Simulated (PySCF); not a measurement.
# C2H5BO2: NMR shifts and electronic excitations

Aim: predict the NMR shifts and electronic excitations of C2H5BO2 (`C=CB(O)O`).

The runs use PySCF 2.14.0, with density-fitted response routines of our own; the level of theory stands in each step. All values are computed, except where a source is named. Atoms are numbered from 0 throughout.

## Step 1: Starting geometry

10 atoms, charge 0, multiplicity 1; geometry from: GFN2-xTB, normal-mode sample at 1000 K. It lies 2.07 eV above the xTB minimum.

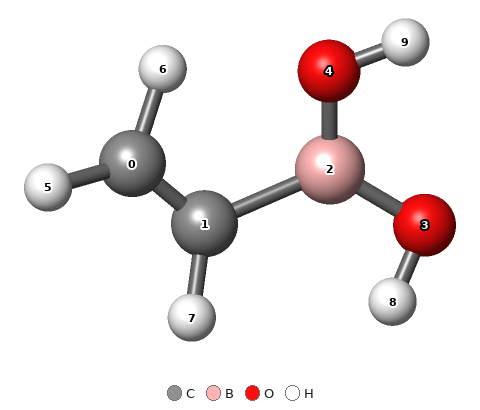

As it starts; carbon grey, boron pink, oxygen red, hydrogen white, atoms numbered.

## Step 2: Chemical shifts: PBE0/pcSseg-1

What the job is given:

```
{"job": {"kind": "nmr", "xc": "PBE0", "basis": "pcSseg-1"}, "charge": 0, "multiplicity": 1}
C      1.667570     0.088718     0.091894
C      0.632221    -0.637057     0.133100
B     -0.883502     0.161621     0.054188
O     -2.120044    -0.433224    -0.178800
O     -0.675485     1.446903    -0.099601
H      2.846412    -0.182916    -0.326201
H      1.335446     1.251449     0.374145
H      0.758470    -1.764835    -0.214556
H     -1.757593    -1.383042    -0.393419
H     -1.530811     1.929848    -0.391418
```

Method: GIAO PBE0/pcSseg-1 NMR shielding, non-relativistic, gas phase.

Log:

```text
coarse grid: 8536 points
cycle   1  E = -254.0284687673  dE =  4.776e-01  |g| = 8.560e-01  |ddm| = 2.623e+00
cycle   2  E = -253.9016627875  dE =  1.268e-01  |g| = 1.208e+00  |ddm| = 1.262e+00
cycle   3  E = -254.1670931692  dE = -2.654e-01  |g| = 7.842e-02  |ddm| = 7.736e-01
cycle   4  E = -254.1681613038  dE = -1.068e-03  |g| = 3.731e-02  |ddm| = 8.735e-02
cycle   5  E = -254.1685109272  dE = -3.496e-04  |g| = 7.747e-03  |ddm| = 3.254e-02
cycle   6  E = -254.1685211452  dE = -1.022e-05  |g| = 3.484e-03  |ddm| = 6.605e-03
cycle   7  E = -254.1685236674  dE = -2.522e-06  |g| = 6.609e-04  |ddm| = 2.415e-03
final grid: 82904 points
cycle   8  E = -254.2163026178  dE = -3.292e-05  |g| = 7.529e-03  |ddm| = 1.746e-02
cycle   9  E = -254.2162911618  dE =  1.146e-05  |g| = 1.098e-02  |ddm| = 1.030e-02
cycle  10  E = -254.2163127146  dE = -2.155e-05  |g| = 3.464e-04  |ddm| = 6.205e-03
cycle  11  E = -254.2163127340  dE = -1.944e-08  |g| = 1.885e-04  |ddm| = 4.192e-04
cycle  12  E = -254.2163127417  dE = -7.673e-09  |g| = 5.658e-05  |ddm| = 1.510e-04
cycle  13  E = -254.2163127424  dE = -6.769e-10  |g| = 1.908e-05  |ddm| = 5.212e-05
converged SCF energy = -254.2163127424

GIAO shielding tensors (ppm)
atom      isotropic    diamagn.    paramagn.     s11        s22        s33       span
  0 C       30.611     258.948    -228.337    -84.305     53.842    122.297    206.602
  1 C       51.936     262.338    -210.402    -45.639     62.686    138.762    184.401
  2 B       74.069     196.290    -122.221     51.018     79.952     91.236     40.218
  3 O      195.274     390.577    -195.303    100.012    229.396    256.415    156.403
  4 O      189.675     388.847    -199.172    102.118    201.317    265.590    163.472
  5 H       22.279      25.090      -2.811     20.949     21.447     24.441      3.492
  6 H       22.163      27.964      -5.801     18.218     22.165     26.107      7.889
  7 H       24.920      29.813      -4.893     23.238     24.718     26.804      3.566
  8 H       26.264      28.618      -2.354     19.450     25.243     34.098     14.648
  9 H       25.654      27.272      -1.619     20.763     22.233     33.965     13.202
```

It took 7.5 s on 1 thread, shared host.

The references, computed at this level on geometries of the same kind, shield at (ppm): 1H TMS 31.72, 13C TMS 186.9, 17O H2O 336.1, 11B BF3·OEt2 100.1. Their shielding less the atom's gives the shift. The references are single molecules in the gas phase, so shifts against H2O, NH3 or PH3 are not on the usual liquid scales. Each atom is listed at this fixed geometry, with no averaging over motion; a spectrum would average atoms that exchange fast.

| atoms | environment | σ (ppm) | δ (ppm) |
| --- | --- | --- | --- |
| C0 | terminal =CH2 carbon | 30.6 | 156.3 |
| C1 | alkene CH | 51.9 | 135.0 |
| H6 | hydrogen on a terminal =CH2 carbon | 22.16 | 9.55 |
| H5 | hydrogen on a terminal =CH2 carbon | 22.28 | 9.44 |
| H7 | hydrogen on an alkene CH | 24.92 | 6.80 |
| H9 | hydrogen on an oxygen bonded to B | 25.65 | 6.06 |
| H8 | hydrogen on an oxygen bonded to B | 26.26 | 5.45 |
| B2 | boron bonded to C, 2 O | 74.1 | 26.0 |
| O4 | oxygen bonded to B, H | 189.7 | 146.4 |
| O3 | oxygen bonded to B, H | 195.3 | 140.8 |

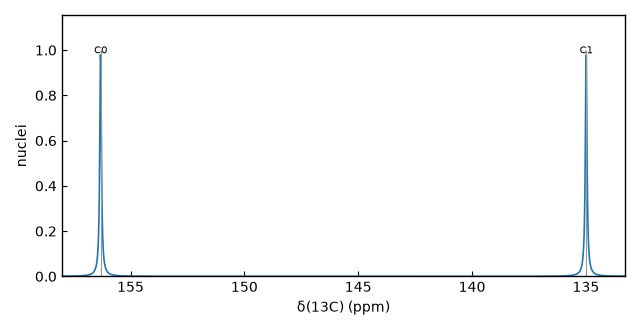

13C lines at the computed shifts, without couplings. Lines are broadened to a width of 0.09 ppm (Lorentzian).

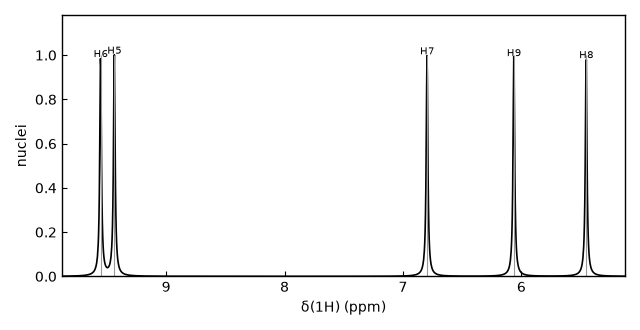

1H lines at the computed shifts, without couplings. Lines are broadened to a width of 0.02 ppm (Lorentzian).

The run also stored atomic charges by several schemes (e):

| atoms | Mulliken | IAO | Hirshfeld | ESP fit |
| --- | --- | --- | --- | --- |
| C0 | -0.27 | -0.20 | -0.09 | -0.25 |
| C1 | -0.45 | -0.29 | -0.15 | -0.40 |
| B2 | 0.60 | 0.48 | 0.24 | 0.67 |
| O3 | -0.45 | -0.54 | -0.26 | -0.63 |
| O4 | -0.42 | -0.50 | -0.22 | -0.59 |

IAO charges:

| atom | value (e) |
| --- | --- |
| C0 | -0.20 |
| C1 | -0.29 |
| B2 | 0.48 |
| O3 | -0.54 |
| O4 | -0.50 |
| H5 | 0.11 |
| H6 | 0.13 |
| H7 | 0.10 |
| H8 | 0.36 |
| H9 | 0.36 |

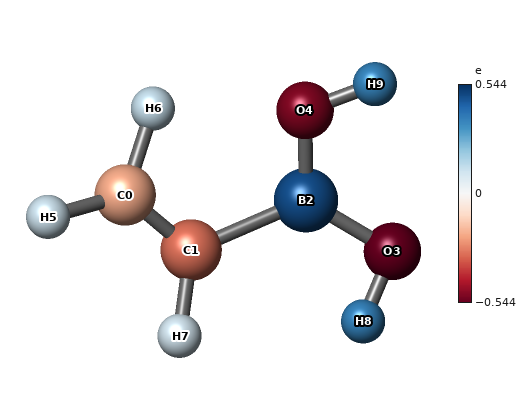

IAO charges, as colours on the atoms.

Mayer bond orders: C0–C1 1.97, C1–B2 0.86, B2–O3 1.20, B2–O4 1.27.

## Step 3: Excited states and response: CAM-B3LYP/def2-SVPD

Same as in step 2 but for these lines:

```diff
@@ -1,2 +1,2 @@
-{"job": {"kind": "nmr", "xc": "PBE0", "basis": "pcSseg-1"}, "charge": 0, "multiplicity": 1}
+{"job": {"kind": "uv", "xc": "CAM-B3LYP", "basis": "def2-SVPD", "nstates": 5, "ntriplets": 2}, "charge": 0, "multiplicity": 1}
 C      1.667570     0.088718     0.091894
```

With the program's defaults for keys left out, this is: TDDFT CAM-B3LYP/def2-SVPD, vertical, gas phase, core orbitals frozen in the response.

Log:

```text
coarse grid: 8536 points
cycle   1  E = -254.0598039532  dE =  4.799e-01  |g| = 8.245e-01  |ddm| = 3.787e+00
cycle   2  E = -254.0032435058  dE =  5.656e-02  |g| = 1.033e+00  |ddm| = 1.639e+00
cycle   3  E = -254.1966633805  dE = -1.934e-01  |g| = 6.049e-02  |ddm| = 8.355e-01
cycle   4  E = -254.1973359037  dE = -6.725e-04  |g| = 3.137e-02  |ddm| = 1.012e-01
cycle   5  E = -254.1975819333  dE = -2.460e-04  |g| = 7.779e-03  |ddm| = 3.847e-02
cycle   6  E = -254.1975931202  dE = -1.119e-05  |g| = 3.331e-03  |ddm| = 1.125e-02
cycle   7  E = -254.1975953789  dE = -2.259e-06  |g| = 6.554e-04  |ddm| = 3.285e-03
final grid: 82904 points
cycle   8  E = -254.2539671841  dE = -3.350e-05  |g| = 2.293e-03  |ddm| = 4.994e-02
cycle   9  E = -254.2539670211  dE =  1.630e-07  |g| = 2.751e-03  |ddm| = 5.368e-03
cycle  10  E = -254.2539683682  dE = -1.347e-06  |g| = 2.777e-04  |ddm| = 2.082e-03
cycle  11  E = -254.2539683863  dE = -1.807e-08  |g| = 1.305e-04  |ddm| = 5.215e-04
cycle  12  E = -254.2539683900  dE = -3.711e-09  |g| = 3.787e-05  |ddm| = 1.587e-04
cycle  13  E = -254.2539683903  dE = -3.711e-10  |g| = 8.204e-06  |ddm| = 5.845e-05
converged SCF energy = -254.2539683903

Static polarisability (au): isotropic 51.193, principal 35.631 53.489 64.458

Singlet excitations
state   eV       nm        f      main configurations
  1   6.2879    197.2   0.01999   H->L+1 0.51, H-1->L+1 0.31, H->L 0.12
  2   6.9359    178.8   0.03053   H->L 0.71, H-1->L+1 0.18
  3   7.3281    169.2   0.13054   H->L+1 0.36, H-1->L 0.25, H-1->L+1 0.23
  4   7.5099    165.1   0.09125   H-1->L 0.55, H-1->L+1 0.24
  5   7.7708    159.6   0.03643   H->L+3 0.80

Triplet excitations (Tamm-Dancoff, eV): 4.6568 5.9189
```

It took 12 s on 1 thread, shared host.

Frontier orbitals and where they lie:

| orbital | eV | atoms |
| --- | --- | --- |
| HOMO−3 | -11.61 | C1 22 %, C0 21 %, O4 19 % |
| HOMO−2 | -11.20 | O3 54 %, O4 29 %, B2 8 % |
| HOMO−1 | -9.82 | C1 30 %, C0 26 %, B2 9 % |
| HOMO | -9.24 | C1 37 %, C0 35 %, B2 7 % |
| LUMO | 0.41 | B2 48 %, O4 14 %, O3 11 % |
| LUMO+1 | 0.89 | C0 30 %, C1 25 %, B2 17 % |
| LUMO+2 | 1.36 | O3 29 %, O4 22 %, H8 15 % |

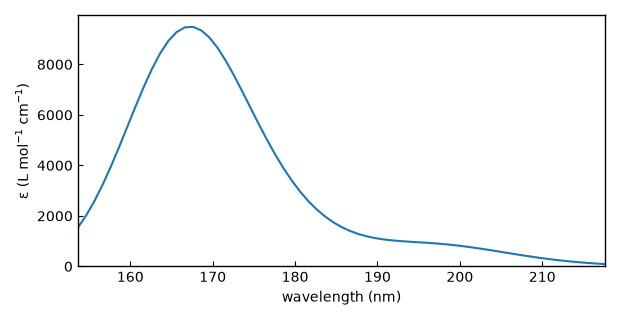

Absorption spectrum: each of the 5 states is a Gaussian band of 0.4 eV half-width at 1/e. Beyond the last state computed it falls off for lack of states.

Further results of this job:

| property | computed |
| --- | --- |
| dipole moment (D) | 1.06 |
| polarisability (Å³) | 7.59 |
| HOMO–LUMO gap (eV) | 9.65 |
| −ε(HOMO) (eV) | 9.24 |

## Step 4: Outcome

| quantity | value |
| --- | --- |
| 13C shifts against TMS (PBE0/pcSseg-1) | 156.3, 135.0 ppm |
| 1H shifts against TMS (PBE0/pcSseg-1) | 9.55, 9.44, 6.80, 6.06, 5.45 ppm |
| 11B shifts against BF3·OEt2 (PBE0/pcSseg-1) | 26.0 ppm |
| 17O shifts against H2O (PBE0/pcSseg-1) | 146.4, 140.8 ppm |
| lowest singlet (CAM-B3LYP/def2-SVPD) | 6.29 eV (197 nm), f = 0.020 |
| brightest single state of those computed | state 3, 7.33 eV, f = 0.131 |
| lowest triplet | 4.66 eV |

In words: Shifts at one fixed geometry are not the observed spectrum, which averages over the motion. At PBE0/pcSseg-1: The largest span, 207 ppm, is at C0, where the paramagnetic term is -228 ppm. The first singlet state (HOMO→LUMO+1 0.51, HOMO−1→LUMO+1 0.31) lies at 6.29 eV and is weak; of the 5 states computed, the strongest absorption comes from state 3 at 7.33 eV. The lowest triplet lies 1.63 eV below the lowest singlet (triplets in Tamm-Dancoff, singlets in full TDDFT).
